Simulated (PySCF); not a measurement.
# Two runs on HCl

System: HCl.
Method of the first run: RKS PBE0-D4/def2-TZVPP, density fitting (PySCF 2.14.0).

The geometry comes from this level: PBE0-D4/def2-TZVP. Text and figures count atoms from 1; the logs count them from 0 in places.

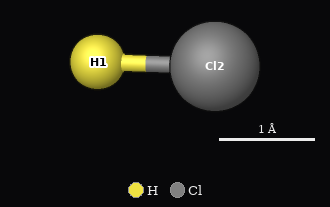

The input geometry (ball-and-stick view, seen at an oblique angle; atoms are numbered from 1 in the order of the input). Bond lengths as drawn: Cl–H 1.28 Å.

**The input, the first run**
```python
import json, numpy as np
from pyscf import gto, scf, dft, mp, cc
EV, BOHR = 27.211386245988, 0.529177210903
mol = gto.M(atom="""
H 1.751985 -2.277153 -0.051707
Cl 0.800917 -2.308202 -0.906113
""", basis="def2-tzvpp", charge=0, spin=0, max_memory=7225, verbose=0)
def mean_field(mol, dm=None):
    mf = dft.RKS(mol, xc="pbe0").density_fit()
    mf.conv_tol = 1e-9; mf.grids.level = 4
    mf.kernel(dm0=dm)
    if not mf.converged: mf = mf.newton().run(mf.mo_coeff, mf.mo_occ)
    assert mf.converged
    return mf
def d4(mol):
    from pyscf.dispersion.dftd4 import DFTD4Dispersion
    real = gto.M(atom=[(mol.atom_pure_symbol(i), mol.atom_coord(i)) for i in range(2)], unit='B', charge=mol.charge, spin=None, basis='def2-svp', verbose=0)
    r = DFTD4Dispersion(real, xc="pbe0", atm=True).get_dispersion(grad=True); return r["energy"], r["gradient"]
def energy_and_gradient(mol, dm=None):
    mf = mean_field(mol, dm); e, g = d4(mol)
    return mf, (mf.e_tot + e) * EV, (mf.nuc_grad_method().kernel()[:2] + g) * EV / BOHR
out = {}
mf = mean_field(mol); e = d4(mol)[0]
out.update(energy=(mf.e_tot + e) * EV, converged=True, dispersion=e * EV)
out['s2'] = mf.spin_square()[0]; out['nelec'] = mol.nelec
print(f"Total energy {out['energy']:.6f} eV, <S^2> {out['s2']:.4f}")
json.dump(out, open("out.json", "w"), default=float)
```

Launched with:
```bash
OMP_NUM_THREADS=4 python run.py
```

Hardware: 4 threads of Oxide Virtual Turin-like, 27 GiB of memory available, shared host.

**Output (the first run)**
```
Total energy -12535.350929 eV, <S^2> 0.0000
```

The input of the second run differs as follows (lines with − go, lines with + come):
```diff
-    mf = dft.RKS(mol, xc="pbe0").density_fit()
+    mf = dft.RKS(mol, xc="pbe").density_fit()
-    r = DFTD4Dispersion(real, xc="pbe0", atm=True).get_dispersion(grad=True); return r["energy"], r["gradient"]
+    r = DFTD4Dispersion(real, xc="pbe", atm=True).get_dispersion(grad=True); return r["energy"], r["gradient"]
```

What does this change do to the results?

The total energies belong to different models, so their difference says nothing on which is more stable or more accurate. The functional changes from PBE0 to PBE.

**Output (the second run)**
```
Total energy -12534.317816 eV, <S^2> 0.0000
```

**The two runs side by side**

| quantity | the first run | the second run |
| --- | --- | --- |
| outcome | converged | converged |
| total energy (hartree) | −460.665650 | −460.627684 |
| basis functions | 56 | 56 |
| wall time (shared host) | 1.3 s | 1.7 s |
